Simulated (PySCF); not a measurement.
**NMR shielding calculation, with input and output: C$_{9}$H$_{15}$F**

- system: C$_{9}$H$_{15}$F, SMILES C=C(CF)[C@@H](C)[C@H]1C[C@H]1C
- method: GIAO wB97X-D/6-31G* NMR shielding, non-relativistic, gas phase (PySCF 2.14.0)

The geometry comes from this level: GFN2-xTB. Figures and captions count atoms from 1; the log counts them from 0 in places.

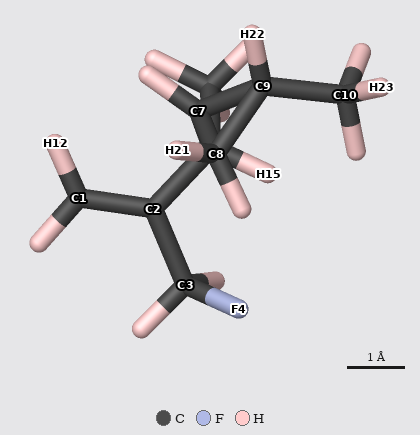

*The structure (stick view, seen at a tilt; atoms are numbered from 1 in the order of the input).*

Bond lengths as drawn: C–C 1.32 to 1.53 Å, C–F 1.38 Å and C–H 1.08 to 1.10 Å.

Input:
```
{"job": {"xc": "wB97X-D", "basis": "6-31G*", "kind": "nmr", "pop": false}, "charge": 0, "multiplicity": 1}
C     -2.477589    -0.196282     0.861814
C     -1.556935    -0.652280     0.028564
C     -1.649734    -2.042377    -0.536981
F     -0.471839    -2.734374    -0.348670
C     -0.371497     0.161898    -0.444817
C     -0.831310     1.292713    -1.370566
C      0.402111     0.721726     0.733436
C      1.227603    -0.187926     1.597348
C      1.902694     0.833919     0.731645
C      2.751405     0.403808    -0.439051
H     -3.309119    -0.802271     1.179986
H     -2.440948     0.803392     1.256804
H     -2.439370    -2.628931    -0.058501
H     -1.812173    -2.011305    -1.622339
H      0.284623    -0.501049    -1.012797
H     -1.491943     1.974687    -0.840861
H     -1.367716     0.893125    -2.228643
H      0.029426     1.852356    -1.727836
H     -0.127370     1.517958     1.244273
H      1.299416    -1.222026     1.296190
H      1.211676    -0.048519     2.667663
H      2.301145     1.706863     1.238062
H      3.792677     0.327761    -0.130072
H      2.690301     1.129012    -1.249877
H      2.443531    -0.567735    -0.815639
```

The first line tells a small driver script what to run in PySCF; the rest is the geometry in Å.

Hardware: 1 CPU thread, shared host.

Run as:
```bash
OMP_NUM_THREADS=1 python <driver script> task.json out
```

Log:
```
coarse grid: 20160 points
cycle   1  E = -451.6173427044  dE =  1.677e+00  |g| = 5.905e-01  |ddm| = 4.331e+00
cycle   2  E = -451.6341762888  dE = -1.683e-02  |g| = 5.920e-01  |ddm| = 8.519e-01
cycle   3  E = -451.6914125429  dE = -5.724e-02  |g| = 5.885e-02  |ddm| = 4.225e-01
cycle   4  E = -451.6920496972  dE = -6.372e-04  |g| = 2.564e-02  |ddm| = 7.940e-02
cycle   5  E = -451.6922113610  dE = -1.617e-04  |g| = 3.717e-03  |ddm| = 2.803e-02
cycle   6  E = -451.6922146037  dE = -3.243e-06  |g| = 1.786e-03  |ddm| = 5.962e-03
final grid: 193056 points
cycle   7  E = -451.6174779441  dE = -2.083e-04  |g| = 9.462e-03  |ddm| = 4.831e-02
cycle   8  E = -451.6174826511  dE = -4.707e-06  |g| = 9.544e-03  |ddm| = 1.564e-02
cycle   9  E = -451.6174985144  dE = -1.586e-05  |g| = 8.779e-04  |ddm| = 6.977e-03
cycle  10  E = -451.6174986687  dE = -1.543e-07  |g| = 4.839e-04  |ddm| = 1.247e-03
cycle  11  E = -451.6174987259  dE = -5.725e-08  |g| = 6.731e-05  |ddm| = 4.957e-04
cycle  12  E = -451.6174987271  dE = -1.168e-09  |g| = 2.822e-05  |ddm| = 1.066e-04
cycle  13  E = -451.6174987273  dE = -2.329e-10  |g| = 7.832e-06  |ddm| = 4.453e-05
```

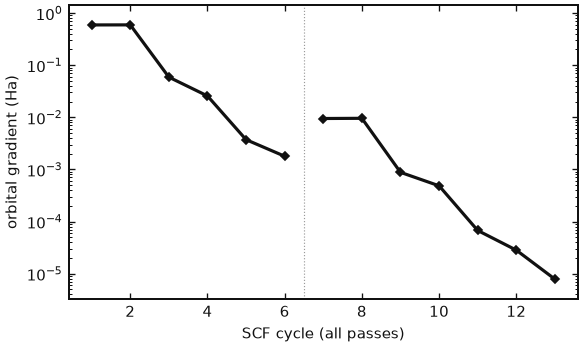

*Convergence of the self-consistent field: orbital gradient against the SCF cycle. The dotted line marks the change from a coarse to the final integration grid.*

The first 6 cycles use a coarse grid, the final grid takes over at cycle 7, and the field converges after 13 cycles in all.

```
converged SCF energy = -451.6174987273

GIAO shielding tensors (ppm)
atom      isotropic    diamagn.    paramagn.     s11        s22        s33       span
  0 C       86.548     261.840    -175.292    -13.061     99.459    173.246    186.306
  1 C       47.770     249.017    -201.247    -64.638     45.938    162.008    226.646
  2 C      112.982     240.482    -127.500     84.756    102.546    151.644     66.888
  3 F      428.697     476.473     -47.775    405.409    413.260    467.424     62.015
  4 C      163.553     246.247     -82.694    151.374    165.275    174.008     22.634
  5 C      171.879     248.964     -77.085    155.695    167.840    192.102     36.407
  6 C      172.081     246.377     -74.296    145.779    162.409    208.054     62.275
  7 C      183.949     255.665     -71.716    157.490    179.760    214.596     57.106
  8 C      182.731     250.763     -68.032    158.714    177.169    212.310     53.596
  9 C      181.566     248.753     -67.187    169.011    178.639    197.049     28.037
 10 H       27.279      30.591      -3.312     24.688     26.210     30.940      6.252
 11 H       27.287      34.672      -7.385     23.476     25.654     32.732      9.255
 12 H       27.531      27.631      -0.100     23.305     27.938     31.349      8.043
 13 H       27.390      28.440      -1.050     23.992     27.180     30.997      7.005
 14 H       30.376      35.246      -4.870     26.846     30.806     33.474      6.628
 15 H       31.345      32.193      -0.848     27.793     29.998     36.244      8.450
 16 H       31.222      31.014       0.208     26.769     29.070     37.828     11.059
 17 H       31.064      31.672      -0.608     25.895     30.471     36.826     10.931
 18 H       31.440      33.657      -2.217     25.081     30.283     38.955     13.874
 19 H       32.396      33.513      -1.117     27.391     30.591     39.205     11.814
 20 H       31.888      31.836       0.052     26.743     27.290     41.630     14.886
 21 H       31.397      31.242       0.155     24.348     28.910     40.933     16.585
 22 H       31.034      29.249       1.786     26.458     28.234     38.412     11.954
 23 H       31.123      30.967       0.156     26.206     29.498     37.666     11.460
 24 H       31.912      32.024      -0.112     26.721     31.946     37.069     10.348
```

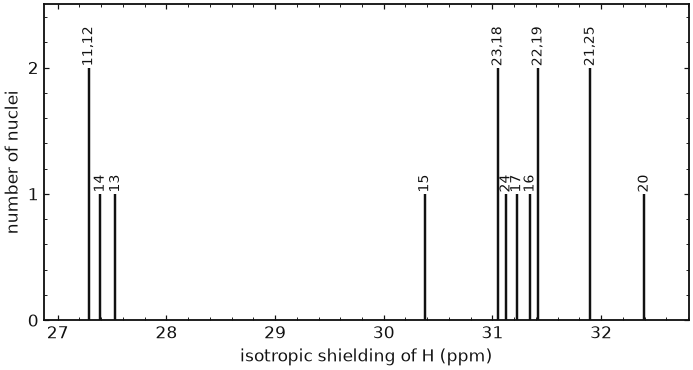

*Isotropic shieldings of the hydrogen nuclei in this fixed geometry, labelled by atom number; shielding grows to the right, so chemical shift grows to the left.*

The least shielded is H11 (27.3 ppm), the most shielded H20 (32.4 ppm).

Summary:

```json
{"quantity": "outcome", "value": "converged"}
{"quantity": "total energy", "value": "−451.617499 hartree"}
{"quantity": "HOMO", "value": "−8.97 eV"}
{"quantity": "LUMO", "value": "2.34 eV"}
{"quantity": "dipole moment", "value": "1.38 D"}
{"quantity": "isotropic shielding, C", "value": "47.8 to 183.9 ppm"}
{"quantity": "isotropic shielding, F", "value": "428.7 ppm"}
{"quantity": "isotropic shielding, H", "value": "27.3 to 32.4 ppm"}
{"quantity": "wall time", "value": "35 s"}
{"quantity": "peak memory", "value": "0.92 GiB"}
```

Hardware used: one thread of Arm Neoverse V2. The machine was shared with other jobs.
